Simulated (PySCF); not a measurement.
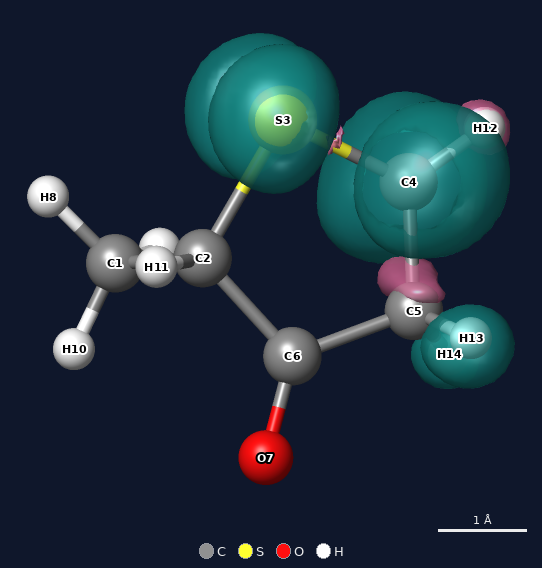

The picture shows: C$_{5}$H$_{7}$OS (doublet). Isosurfaces of the spin density (α minus β) at +0.02 (teal) and −0.02 e/Å³ (pink), seen across its widest extent.

Geometry: GFN2-xTB.

These are results of PySCF, UKS B3LYP, pcH-1 on C H O S, non-relativistic, mean-field spin-orbit, GIAO, not measurements.

```xyz
14

C     1.8144   -0.6037   -0.1149
C     0.8070    0.4834    0.2502
S    -0.0272    0.1247    1.8329
C    -1.4913   -0.3363    1.0696
C    -1.6281    0.1497   -0.3205
C    -0.2717    0.5757   -0.8236
O    -0.0281    0.9367   -1.9431
H     2.6159   -0.6381    0.6188
H     1.3237   -1.5743   -0.1451
H     2.2358   -0.3912   -1.0954
H     1.3179    1.4445    0.3458
H    -2.3273   -0.5720    1.6964
H    -2.3024    1.0159   -0.4046
H    -2.0393   -0.6155   -0.9886
```

> Which atoms carry the spin?

The unpaired spin (1 electron) lies mostly on C4 (about 0.6) and S3 (about 0.2), in electrons by Hirshfeld's partition.

Timing: the PySCF run behind this (14 atoms in its input) took 77 s of wall time on one thread of Arm Neoverse V2, with a peak memory of 0.96 GiB. The host was shared, so the time is rough.
